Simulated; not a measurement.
Pm³⁺: atomic calculation

The Pm³⁺ ion in the configuration [Kr] 4d10 4f4 5s2 5p5.5 5f0.5 (4f: 4 up, 0 down, 5p: 3 up, 2.5 down, 5f: 0.5 up, 0 down). Computed at this level: scalar-relativistic Kohn-Sham, PBE, spin-polarised, spherical densities, point nucleus (the in-house radial solver).

**Input file**
```
Z 61
configuration [Kr] 4d10 4f4 5s2 5p5.5 5f0.5
relativity scalar-relativistic
functional pbe,pbe
spin polarised
nucleus point
c 137.035999084
```

Energies in input and log are in hartree, lengths in bohr.

**The program's output**
```
1s      1   1.0000       -1655.88621482
2s      1   1.0000        -270.29758450
2p      1   3.0000        -241.50435699
3s      1   1.0000         -59.98645782
3p      1   3.0000         -50.94698928
3d      1   5.0000         -38.55694221
4s      1   1.0000         -13.00643876
4p      1   3.0000         -10.03565852
4d      1   5.0000          -5.83867319
4f      1   4.0000          -1.34951411
5s      1   1.0000          -2.70891725
5p      1   3.0000          -1.94910570
5f      1   0.5000          -0.40469294
1s      2   1.0000       -1655.88497176
2s      2   1.0000        -270.29637001
2p      2   3.0000        -241.50292691
3s      2   1.0000         -59.93743706
3p      2   3.0000         -50.89806932
3d      2   5.0000         -38.51900289
4s      2   1.0000         -12.88062958
4p      2   3.0000          -9.90971554
4d      2   5.0000          -5.71240411
4f      2   0.0000          -1.23140380
5s      2   1.0000          -2.62230362
5p      2   2.5000          -1.87765572
5f      2   0.0000          -0.36115496
Etot -10018.483254753744
Ekin 10686.730502061795
Encl -24288.692337738063
Eh 3811.0964065385187
Exc -227.61782561599392
err 3.599329417671766e-09
it 15
```

**Orbitals**

```tsv
orbital	occupation	energy (eV)	⟨r⟩ (bohr)	outer maximum (bohr)
1s up	1	−45059.0	0.02318	0.0148
1s down	1	−45058.9	0.02318	0.0148
2s up	1	−7355.2	0.09896	0.0838
2s down	1	−7355.1	0.09896	0.0838
2p up	3	−6571.7	0.08711	0.0676
2p down	3	−6571.6	0.08711	0.0676
3s up	1	−1632.3	0.2606	0.239
3s down	1	−1631.0	0.2604	0.239
3p up	3	−1386.3	0.2589	0.234
3p down	3	−1385.0	0.2587	0.234
3d up	5	−1049.2	0.2363	0.192
3d down	5	−1048.2	0.2361	0.192
4s up	1	−353.923	0.5921	0.552
4s down	1	−350.500	0.5920	0.552
4p up	3	−273.084	0.6265	0.576
4p down	3	−269.657	0.6264	0.575
4d up	5	−158.878	0.6848	0.602
4d down	5	−155.442	0.6849	0.601
5s up	1	−73.713	1.391	1.27
5s down	1	−71.357	1.404	1.28
5p up	3	−53.038	1.587	1.42
5p down	2.5	−51.094	1.606	1.43
4f up	4	−36.722	0.9186	0.626
4f down	0	−33.508	0.9380	0.627
5f up	0.5	−11.012	4.469	3.99
```

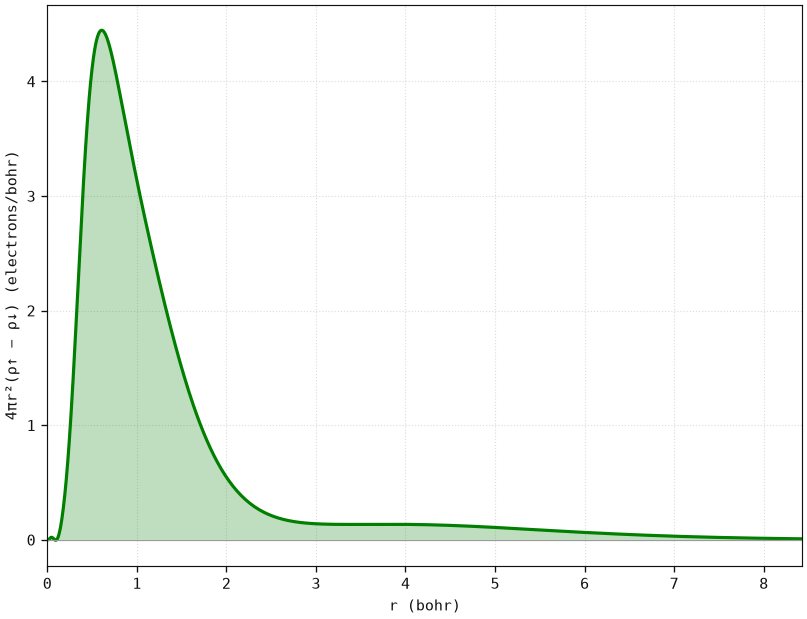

The radial spin density. The curve integrates to 5 unpaired electrons, held by 4f (+4), 5p (+0.5) and 5f (+0.5). Its largest value, 4.45 electrons/bohr, lies near r = 0.61 bohr. Regions of the opposite sign are negligible.

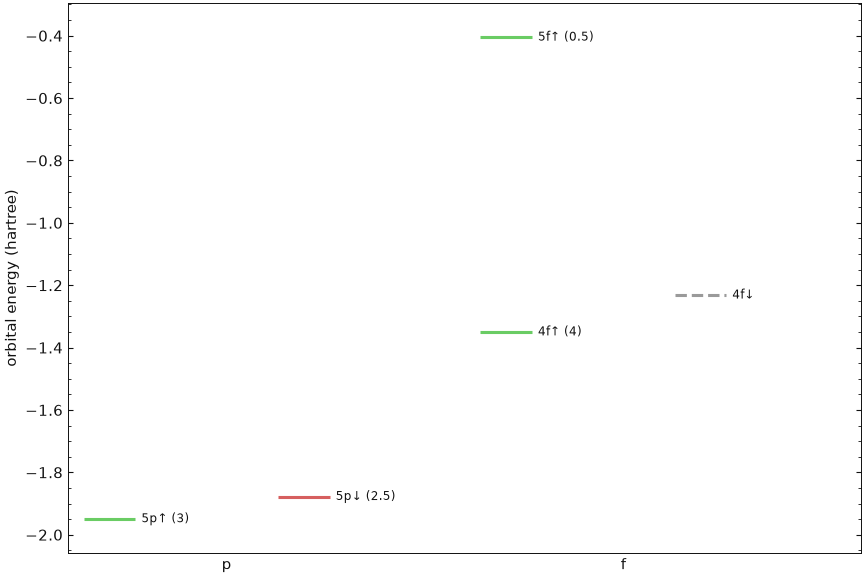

The outer levels are drawn (occupations in brackets, up spins at the left of each column and down spins at the right, empty levels dashed). The highest occupied level is 5f up at −0.405 hartree. From the top down the occupied levels run 5f up (−0.405 hartree), 4f up (−1.35 hartree), 5p down (−1.88 hartree), 5p up (−1.95 hartree). The lowest empty level drawn is 4f down at −1.23 hartree. The largest exchange splitting (down less up) among the shells drawn in both spins is that of 4f, 0.118 hartree. The order isn't aufbau: the empty 4f down level lies under the highest occupied one.

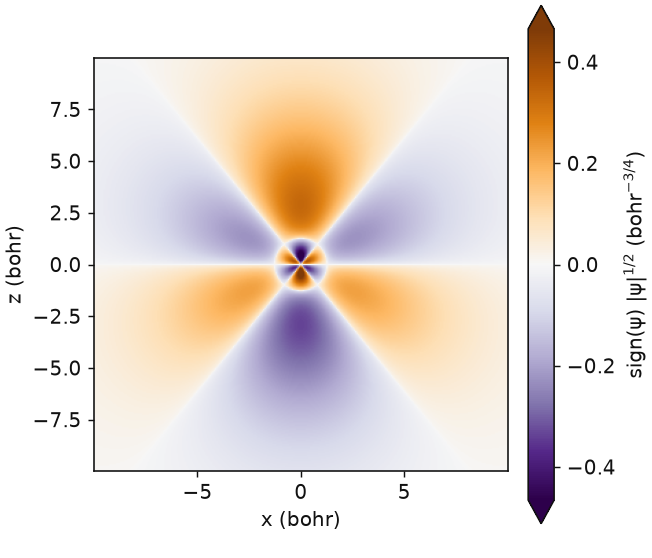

The 5f(z³) orbital of up spin. In the xz plane through the nucleus, the colour gives the signed square root of ψ. The radial function comes from the spherical calculation and is multiplied by a real spherical harmonic; the overall sign is chosen so that the largest lobe of P(r) is positive; at the scalar-relativistic level it is the large component. It has the nodal plane xy and two cones about z and 1 radial node, at r = 1.27 bohr. The outermost maximum of P² lies at 3.99 bohr, ⟨r⟩ = 4.47 bohr, 90 % of the charge lies within 6.59 bohr, and the eigenvalue is −11.0 eV, with 0.5 electrons in the shell for this spin.

**Results in brief**

```
                       quantity                      value
                        outcome                  converged
                   total energy        −10018.4833 hartree
                 kinetic energy         10686.7305 hartree
        electron–nucleus energy        −24288.6923 hartree
                 Hartree energy          3811.0964 hartree
    exchange–correlation energy        −227.617826 hartree
radius at density 0.001 e/bohr³                  3.69 bohr
                 SCF iterations                         15
                       hardware  1 CPU thread, shared host
```

Cost: the run behind this took 0.35 s (wall time) on one thread (processor not recorded).
